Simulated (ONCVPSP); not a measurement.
## Pseudopotential generation for W

System: tungsten (W, Z = 74), core [Kr] 4d10 4f14, reference valence 5s2 5p6 5d4 6s1.5 6p0.5, valence charge 14.
Method: ONCV potential, PBE, scalar-relativistic, made with ONCVPSP 4.0.1.

## Input file
```
# ATOM AND REFERENCE CONFIGURATION
# atsym  z   nc   nv     iexc    psfile
  W 74.00   10    5        4      upf
#
#   n    l    f
    1    0    2.00
    2    0    2.00
    2    1    6.00
    3    0    2.00
    3    1    6.00
    3    2   10.00
    4    0    2.00
    4    1    6.00
    4    2   10.00
    4    3   14.00
    5    0    2.00
    5    1    6.00
    5    2    4.00
    6    0    1.50
    6    1    0.50
#
# PSEUDOPOTENTIAL AND OPTIMIZATION
# lmax
    3
#
#   l,   rc,      ep,       ncon, nbas, qcut
    0    1.50    0.00    3    8    9.90
    1    2.50    0.00    4    8    6.50
    2    2.35    0.00    4    8    6.00
    3    2.00    0.20    4    8    5.20
#
# LOCAL POTENTIAL
# lloc, lpopt,  rc(5),   dvloc0
    4    3    1.05    1.00
#
# VANDERBILT-KLEINMAN-BYLANDER PROJECTORs
# l, nproj, debl
    0    2    3.90
    1    2    4.00
    2    3    1.50
    3    2    2.20
#
# MODEL CORE CHARGE
# icmod, fcfact, rcfact
    3    3.00    1.50
#
# LOG DERIVATIVE ANALYSIS
# epsh1, epsh2, depsh
   -4.00    5.00    0.02
#
# OUTPUT GRID
# rlmax, drl
    6.00    0.01
#
# TEST CONFIGURATIONS
# ncnf
    4
# nvcnf
#   n    l    f
    5
    5    0    2.00
    5    1    6.00
    5    2    4.00
    6    0    2.00
    6    1    0.00
#
    5
    5    0    2.00
    5    1    6.00
    5    2    4.00
    6    0    1.00
    6    1    0.00
#
    5
    5    0    2.00
    5    1    6.00
    5    2    4.00
    6    0    0.00
    6    1    0.00
#
    5
    5    0    2.00
    5    1    6.00
    5    2    5.00
    6    0    0.00
    6    1    0.00
#
```

Launched with:
```bash
oncvpsp.x < W.dat > W.out
```

## The program's output (extracts)
```
ONCVPSP  (Optimized Norm-Conservinng Vanderbilt PSeudopotential)
scalar-relativistic version 4.0.1

#   n    l    f        energy (Ha)
    1    0    2.00    -2.5540472E+03
    2    0    2.00    -4.4084272E+02
    2    1    6.00    -3.8549891E+02
    3    0    2.00    -1.0155258E+02
    3    1    6.00    -8.5166109E+01
    3    2   10.00    -6.6332679E+01
    4    0    2.00    -2.0974451E+01
    4    1    6.00    -1.5600499E+01
    4    2   10.00    -8.7925003E+00
    4    3   14.00    -1.2506690E+00
    5    0    2.00    -2.9363687E+00
    5    1    6.00    -1.6182436E+00
    5    2    4.00    -1.9177336E-01
    6    0    1.50    -2.3020447E-01
    6    1    0.50    -6.4899218E-02

Reference configufation results
  iterations    32
  all-electron total energy (Ha)   -1.61424321D+04

Begin loop to  construct optimized pseudo wave functions
and semi-local pseudopoentials for all angular momenta

Calculating optimized projector #   1

 for l=   0

    Fraction of norm inside rc  0.887056
    Optimizing pswf for qcut=   9.91 a_B^-1,  ecut=  49.07 Ha
    Residual kinetic energy error=  5.07D-08 Ha
 ERROR pspot:  first pseudo wave function has node,          program will stop
 ERROR pspot: try changing psp parameters for this l
```

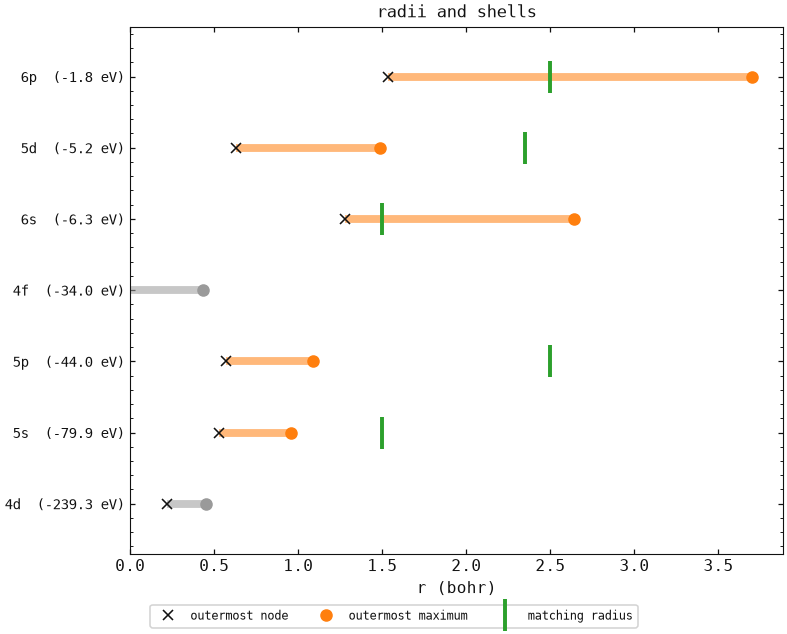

Outer shells of the all-electron reference atom: each bar runs from the outermost node (or the nucleus) to the outermost maximum of u(r); the tick is the radius chosen for the pseudo-wave. Shells without a tick have no pseudo-wave of their own. Levels, nodes and maxima are from ld1.x, scalar-relativistic.

- Radii against the shells: 5s: 1.50 bohr, outside the maximum; 5p: 2.50 bohr, outside the maximum; 6s: 1.50 bohr, between node and maximum; 5d: 2.35 bohr, outside the maximum; 6p: 2.50 bohr, between node and maximum.

## Outcome

| quantity | value |
| --- | --- |
| outcome | ended with an error |
| hardware | 1 CPU thread, shared host |

## Diagnosis

The generator stopped with the message “ERROR pspot: first pseudo wave function has node, program will stop”. In words: the optimised pseudo-wave of the first projector has a node, so the radial equation cannot be inverted for a potential. It was at work on the s channel when it stopped.

Timing: the ONCVPSP run behind this lasted 0.28 s of wall time on one thread (processor not recorded).
